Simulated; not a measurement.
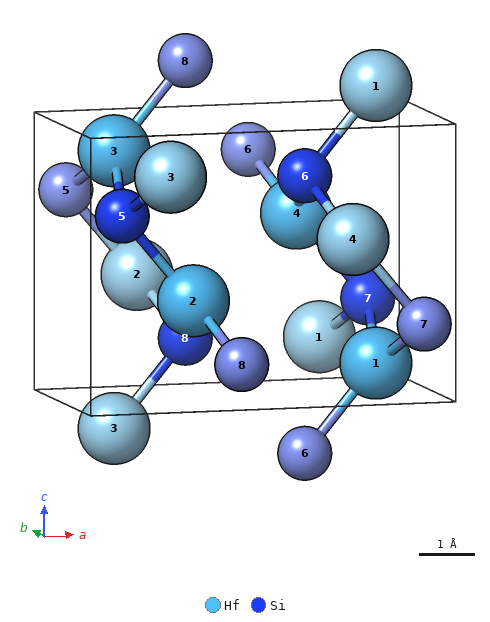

Fig. 1: The input geometry (ball-and-stick view of the cell of the calculation, seen slightly off an axis; neighbours outside the cell are drawn fainter; atoms are numbered from 1 in the order of the input). An atom can appear more than once, as a periodic image.

## Run report: HfSi, single-point calculation

- system: HfSi (Pnma, 8 atoms in the cell)
- method: DFT PBE+D3(BJ), scalar-relativistic, plane waves, PAW, no spin polarisation

The structure was built on a prototype by a generator; it need not be a known phase. Figures and captions count atoms from 1; the log counts them from 0 in places.

## Input
```yaml
crystal:
  lattice:
    - [7.0015093433, 0.0, 0.0]
    - [0.0, 3.7536754368, 0.0]
    - [0.0, 0.0, 5.1641705857]
  atoms:
    - { symbol: Hf, position: [0.82, 0.25, 0.125] }
    - { symbol: Hf, position: [0.32, 0.25, 0.375] }
    - { symbol: Hf, position: [0.18, 0.75, 0.875] }
    - { symbol: Hf, position: [0.68, 0.75, 0.625] }
    - { symbol: Si, position: [0.125, 0.25, 0.69] }
    - { symbol: Si, position: [0.625, 0.25, 0.81] }
    - { symbol: Si, position: [0.875, 0.75, 0.31] }
    - { symbol: Si, position: [0.375, 0.75, 0.19] }
basis:
  ecutwfc: 420
kpoints:
  mp_grid: { grid: [4, 6, 4] }
hamiltonian:
  xc: pbe
  dispersion: d3bj
scf:
  occupations: { method: gaussian, width: 0.1 }
output:
  forces: true
  stress: true
  eigenvalues: true
```

Hardware: 4 threads of Arm Neoverse V1, 24 GiB of memory available, shared host.

Launched with:
```bash
dft run input.yaml --threads 4 --pin off --max-ram 9216MiB --backend cpu --events-out ev --progress --plain --runs-dir out
```

## The program's output
```
Engine: dft, aarch64-unknown-linux-gnu
Pseudopotentials: kind: paw
Pseudopotential: Hf, paw, valence charge 26, recommended cutoff 420 eV (normal), Hf.paw
Pseudopotential: Si, paw, valence charge 4, recommended cutoff 420 eV (normal), Si.paw
Functional definition: PBE
  parameter kappa = 0.804
  parameter beta = 0.06672455060314922
  exchange = pbe_x(kappa = kappa, mu = beta*pi^2/3)
  correlation = pbe_c(beta = beta)
Crystal: 8 atoms, lattice volume = 135.722 Å³
Basis set: ecut = 420 eV, 2659 PW (Γ), exchange–correlation on 96×54×72 points (8 copies of the dense FFT grid, shifted against one another)
Bands: 72, of which v1, the nominal top of the filled ones, is band 60 counted from 1 (59 counted from 0)
Symmetry: 8 space group operations
Space group: Pnma (ITA 62), of the structure as read, at distance tolerance 5.1e-5 Å
k-points: 36 of 96
Non-local potential: Hf, projectors of the file, l = 0: 3, l = 1: 2, l = 2: 2, l = 3: 3
Non-local potential: Si, projectors of the file, l = 0: 2, l = 1: 2, l = 2: 2
PAW form: soft (Blöchl's): semilocal exchange-correlation on the pseudo side does not see the compensation charge
PAW one-centre angular grid: Hf, 590 points (default); XC on 64 Gauss nodes
PAW one-centre angular grid: Si, 110 points (default); XC on 64 Gauss nodes
Initial density: superposition of atomic densities (neutral atoms: chi_scale 0, normalization atom), corrected by the library's trained network
Initial wavefunctions: pseudopotential atomic-orbital guess
Functional: x = pbe(κ = 0.804, μ = 0.2195149727645171), c = pbe(β = 0.06672455060314922)
SCF iter   1: F=—  HF=-65413.385226 eV  |F-HF|=—  |Δ(HF+E_count)|=         —  Δρ=7.10e-3  dr2=6.84e-2  ethr=1.77e-3  ⟨swp⟩=5.4  Hψ=8983  notcnv=0  defer=2
preconditioner: auto → Kerker (q_TF=auto, 2.673 Å⁻¹)  [metal: Δε(μ)=0.033 eV  Ē_g=15.585 eV  σ=0.100 eV  W_gap=0.18  n_scr=42 (ndim 8)  ℏωp=33.7 eV  f_vac=0.000  D(μ)=3.08/eV (n_scr^D=16)]
SCF iter   2: F=—  HF=-65413.369941 eV  |F-HF|=—  |Δ(HF+E_count)|=   1.53e-2  Δρ=4.35e-3  dr2=2.71e-2  ethr=5.70e-5  ⟨swp⟩=1.9  Hψ=3088  notcnv=0  defer=3
SCF iter   3: F=—  HF=-65413.364646 eV  |F-HF|=—  |Δ(HF+E_count)|=   5.30e-3  Δρ=8.93e-4  dr2=9.18e-4  ethr=2.26e-5  ⟨swp⟩=2.9  Hψ=4615  notcnv=0  defer=3
SCF iter   4: F=—  HF=-65413.364013 eV  |F-HF|=—  |Δ(HF+E_count)|=   6.33e-4  Δρ=4.35e-4  dr2=3.54e-4  ethr=7.65e-7  ⟨swp⟩=2.2  Hψ=4623  notcnv=0  defer=3
SCF iter   5: F=—  HF=-65413.363953 eV  |F-HF|=—  |Δ(HF+E_count)|=   6.01e-5  Δρ=2.33e-4  dr2=1.01e-4  ethr=2.95e-7  ⟨swp⟩=2.3  Hψ=3685  notcnv=0  defer=3
SCF iter   6: F=—  HF=-65413.363888 eV  |F-HF|=—  |Δ(HF+E_count)|=   6.47e-5  Δρ=8.23e-5  dr2=9.90e-6  ethr=8.38e-8  ⟨swp⟩=2.0  Hψ=4008  notcnv=0  defer=3
SCF iter   7: F=—  HF=-65413.363874 eV  |F-HF|=—  |Δ(HF+E_count)|=   1.38e-5  Δρ=1.59e-5  dr2=3.35e-7  ethr=8.25e-9  ⟨swp⟩=2.0  Hψ=4494  notcnv=0  defer=3
SCF iter   8: F=-65413.363874 eV  HF=-65413.363874 eV  |F-HF|=1.93e-8  |Δ(HF+E_count)|=   1.54e-7  Δρ=2.99e-6  dr2=1.12e-8  ethr=8.33e-11  ⟨swp⟩=9.1  Hψ=11837  notcnv=0
SCF 1 converged in 8 iterations: F = -65413.363874 eV  dr2 = 1.12e-8
  greatest PAW one-centre occupation: 0.998 electrons in one spin orbital (limit 2), on the Hf atom at site 2 (counted from 0), in its partial waves of l = 0
SCF converged after 8 iterations
Free energy (F): -65413.363874 eV
Harris-Foulkes:  -65413.363874 eV  (|F-HF|=1.93e-8)
Internal energy: -65413.347629 eV  (E = F + TS)
E sigma→0 (E₀):  -65413.355752 eV
Entropy (-TS):   -0.016245 eV (-2.031 meV/atom)
Fermi energy:    16.843238 eV
--- Per-component energies (eV) ---
  E_band       = 59.948851
  E_kinetic    = 1944.318758
  E_local      = -24089.500417  (includes V_loc(G=0)·N_el)
  E_nonlocal   = -4846.328026
  E_hartree    = 11349.769593
  E_xc         = -1450.937948
  E_vxc        = -1290.617794  (∫ρ·V_xc dr)
  E_paw        = -29780.102021  (= ΣΔE_a)
  E_vpaw       = 5642.539332  (= ΣTr[D̂ρ^β])
  E_aug_tail   = 0.000025  (compensation charges beyond the density's cutoff)
  E_ewald      = -18536.693423
  E_disp       = -3.874171  (pairwise vdW)
  E_smearing   = -0.016245  (= −TS)
  E_closure    = 0.000000  (closes the sum)
  Σ components = -65413.363874   (vs F -65413.363874, Δ=0.00e0)
--- Forces (eV/Å), atoms counted from 1 ---
  atom   1  Hf     1.81421570     0.00000000    -1.22662401
  atom   2  Hf     1.81421570     0.00000000     1.22662401
  atom   3  Hf    -1.81421570    -0.00000000     1.22662401
  atom   4  Hf    -1.81421570     0.00000000    -1.22662401
  atom   5  Si    -9.49483990    -0.00000000    -0.62168548
  atom   6  Si    -9.49483990     0.00000000     0.62168548
  atom   7  Si     9.49483990     0.00000000     0.62168548
  atom   8  Si     9.49483990    -0.00000000    -0.62168548
  max |Σ_I F_I| component: 1.78e-15 eV/Å
--- Stress (GPa, compression-positive) ---
       21.606003       0.000000       0.000000
        0.000000     100.484093       0.000000
        0.000000       0.000000      62.069370
  P = ⅓ Tr σ = 61.3865 GPa (613.865 kbar)
--- Band table (eV; the first three rows and the last of 36) ---
  k-point 0: bands = ["-44.3940", "-44.3836", "-44.3679", "-44.3618", "-13.6629", "-13.6560", "-13.6393", "-13.5787", "-13.4722", "-13.4269", "-13.3909", "-13.3530", "-13.2281", "-13.0596", "-13.0144", "-12.9622", "5.3983", "5.5091", "5.5930", "5.5984", "5.6101", "5.6146", "5.6182", "5.6277", "5.6316", "5.6334", "5.6362", "5.6381", "5.6440", "5.6524", "5.6620", "5.6621", "5.6654", "5.6687", "5.6692", "5.6697", "5.6725", "5.6735", "5.6745", "5.6760", "5.6773", "5.6808", "5.6846", "5.6864", "6.4674", "8.5627", "9.4030", "9.7424", "11.8970", "13.3515", "13.7349", "13.8060", "13.9570", "14.0003", "14.3441", "15.3210", "15.5196", "15.7509", "16.5494", "16.9383", "17.4743", "17.5052", "18.0157", "18.0556", "18.2733", "18.5825", "19.8420", "19.9785", "21.0866", "21.1439", "21.2114", "21.8740"]
  k-point 1: bands = ["-44.3902", "-44.3804", "-44.3718", "-44.3649", "-13.6345", "-13.6152", "-13.6045", "-13.5567", "-13.4970", "-13.4494", "-13.4420", "-13.3899", "-13.2011", "-13.0801", "-13.0088", "-12.9745", "5.4623", "5.5223", "5.5776", "5.5835", "5.6123", "5.6165", "5.6189", "5.6264", "5.6284", "5.6304", "5.6365", "5.6384", "5.6410", "5.6442", "5.6579", "5.6586", "5.6649", "5.6697", "5.6699", "5.6734", "5.6745", "5.6781", "5.6795", "5.6798", "5.6823", "5.6842", "5.6878", "5.6879", "6.8301", "8.7266", "9.0623", "9.4304", "12.0435", "12.7793", "13.7049", "13.8872", "14.2349", "14.4670", "14.4718", "14.6095", "15.6520", "15.8763", "16.4923", "16.8931", "16.9308", "17.5941", "18.0534", "18.0909", "18.3594", "19.2852", "19.5055", "20.0176", "20.2064", "20.8539", "21.7815", "21.8110"]
  k-point 2: bands = ["-44.3810", "-44.3810", "-44.3726", "-44.3726", "-13.5564", "-13.5564", "-13.5457", "-13.5457", "-13.5034", "-13.5034", "-13.4939", "-13.4939", "-13.1379", "-13.1379", "-12.9943", "-12.9943", "5.5378", "5.5378", "5.5518", "5.5518", "5.6196", "5.6196", "5.6222", "5.6222", "5.6225", "5.6225", "5.6374", "5.6374", "5.6389", "5.6389", "5.6557", "5.6557", "5.6672", "5.6672", "5.6731", "5.6731", "5.6803", "5.6803", "5.6841", "5.6841", "5.6862", "5.6862", "5.6890", "5.6890", "7.8783", "7.8783", "9.0709", "9.0709", "12.4178", "12.4178", "13.7816", "13.7816", "14.4842", "14.4842", "14.5620", "14.5620", "15.5311", "15.5311", "16.3550", "16.3550", "17.6084", "17.6084", "17.9878", "17.9878", "19.0692", "19.0692", "19.8798", "19.8798", "20.0319", "20.0319", "21.4226", "21.4226"]
  k-point 35: bands = ["-44.3736", "-44.3736", "-44.3736", "-44.3736", "-13.7556", "-13.7556", "-13.7556", "-13.7556", "-13.4032", "-13.4032", "-13.4032", "-13.4032", "-13.0571", "-13.0571", "-13.0571", "-13.0571", "5.5786", "5.5786", "5.5786", "5.5786", "5.6100", "5.6100", "5.6100", "5.6100", "5.6397", "5.6397", "5.6397", "5.6397", "5.6537", "5.6537", "5.6537", "5.6537", "5.6607", "5.6607", "5.6607", "5.6607", "5.6784", "5.6784", "5.6784", "5.6784", "5.6801", "5.6801", "5.6801", "5.6801", "9.6699", "9.6699", "9.6699", "9.6699", "13.1441", "13.1441", "13.1441", "13.1441", "14.3308", "14.3308", "14.3308", "14.3308", "15.8054", "15.8054", "15.8054", "15.8054", "17.6397", "17.6397", "17.6397", "17.6397", "18.7131", "18.7131", "18.7131", "18.7131", "21.3000", "21.3000", "21.3000", "21.3000"]
```

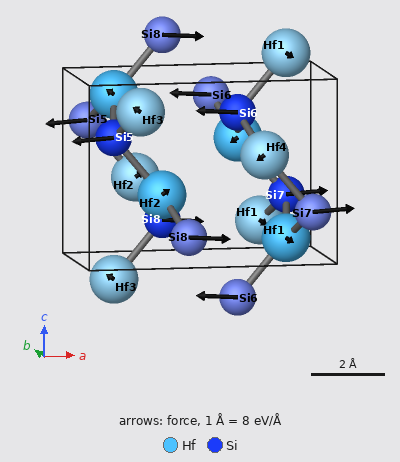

Fig. 2: Forces on the atoms as black arrows (ball-and-stick view of the cell of the calculation, seen slightly off an axis; neighbours outside the cell are drawn fainter; atoms are numbered from 1 in the order of the input). The largest act on all 4 Si atoms (9.52 eV/Å). The geometry is not a stationary point of this energy.

## Results in brief

- outcome: converged
- space group (tolerance 0.01 Å): Pnma (62)
- electrons treated: 120
- free energy: −65413.3639 eV
- Fermi energy: 16.843 eV
- gap on the k-point mesh: none (metallic)
- pressure: 61.39 GPa
- largest force (length of the vector): 9.515 eV/Å
- wall time: 6.4 s (CPU time 24 s)
- peak memory: 0.68 GiB

Spin–orbit coupling is left out, which matters for Hf.
